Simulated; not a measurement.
CH$_{6}$O$_{4}$Ti

Input

```
crystal:
  periodic: [false, false, false]
  atoms:
    - {symbol: C, position_ang: [-0.178840, -1.424895, 1.640456]}
    - {symbol: O, position_ang: [0.070052, -0.864442, 0.399588]}
    - {symbol: O, position_ang: [1.946536, 0.740291, -1.089208]}
    - {symbol: O, position_ang: [-0.764622, 0.276937, -2.154615]}
    - {symbol: O, position_ang: [-0.397863, 2.007357, 0.120996]}
    - {symbol: Ti, position_ang: [0.211680, 0.527215, -0.677942]}
    - {symbol: H, position_ang: [0.746742, -1.847185, 2.069690]}
    - {symbol: H, position_ang: [-0.915785, -2.243368, 1.555844]}
    - {symbol: H, position_ang: [-0.577230, -0.677021, 2.349598]}
    - {symbol: H, position_ang: [2.334477, 1.444776, -1.616056]}
    - {symbol: H, position_ang: [-1.200153, -0.503656, -2.506367]}
    - {symbol: H, position_ang: [-1.198096, 2.508791, -0.057982]}
basis:
  gaussian:
    orbitals: def2-SVPD
hamiltonian:
  xc: {name: PBE0}
output: {forces: true, orbitals: {seedname: orbitals}}
```

Launched as:

```sh
dft run input.yaml --threads 2 --pin off --max-ram 6090MiB --events-out events.jsonl --progress --plain --runs-dir runs
```

Geometry: PBE0-D4/def2-SVP.

All numbers below come from isolated molecule in a Gaussian basis; Kohn-Sham density functional theory, functional PBE0.

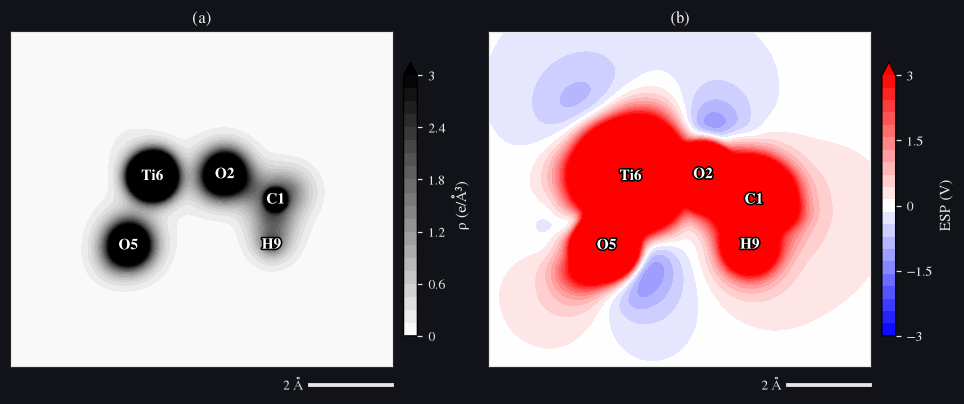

Figure 1. (a) total electron density; (b) molecular electrostatic potential on the plane of atoms O2, C1 and H9.

Question: Read the bonding off the picture.

Answer:
- The section cuts through C, O, Ti and H sites.
- C–O (1.38 Å): ρ is about 2.1 e/Å³ halfway, with its minimum of 1.8 e/Å³ about 0.5 Å from C.
- Ti–O (1.77 Å): ρ at the midpoint is about 1.1 e/Å³.
- C–H (1.10 Å): ρ at the midpoint is about 1.9 e/Å³.
- In this plane, outside the dense part of the molecule, the potential is most negative (−1.3 V) near O5.

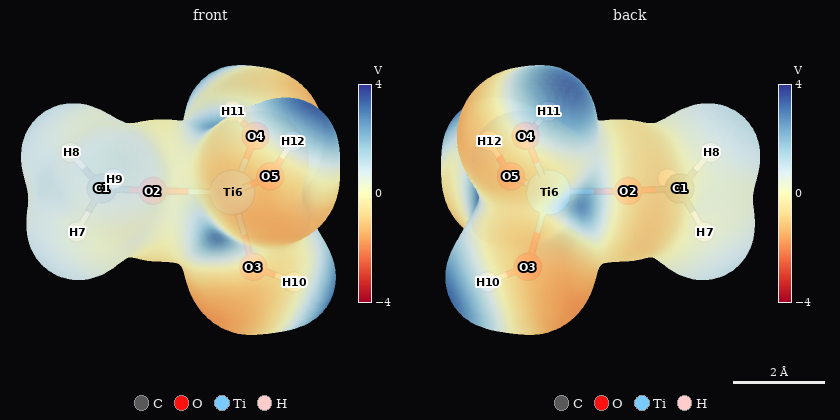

Figure 2. The electrostatic potential painted on the density surface at 0.004 e/bohr³, seen from the front and from behind; the colour scale runs from red (negative) to blue (positive).

Question: Which sites attract a positive test charge, and which a negative one?

Answer: A positive charge is drawn to the negative regions and a negative charge to the positive ones. The most negative region (about −1.8 V) lies over O3, the most positive (about +3.3 V) over H11 and H12. O3 is a likely acceptor of a hydrogen bond.

Question: What dipole moment does the calculation give?

Answer: Its dipole moment is 1.78 D.

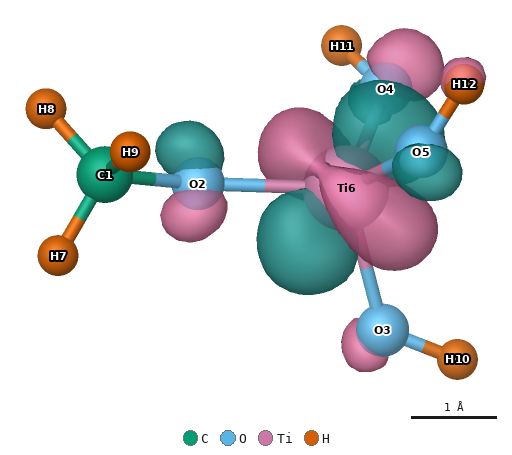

Figure 3. One frontier orbital at ±0.15 Å⁻³ᐟ² (teal and pink are the two phases), seen at a tilt.

Question: Which orbital is it: HOMO or LUMO?

Answer: The LUMO, at −1.16 eV. By Hirshfeld shares it lies mainly on Ti6 (about 75 %) and O4 (about 5 %).

Run time: a run of the calculation behind this (12 atoms in its input) needed 8.1 s of wall time on 2 threads of Arm Neoverse V2. The host was shared, so the time is rough. The program was a development build.
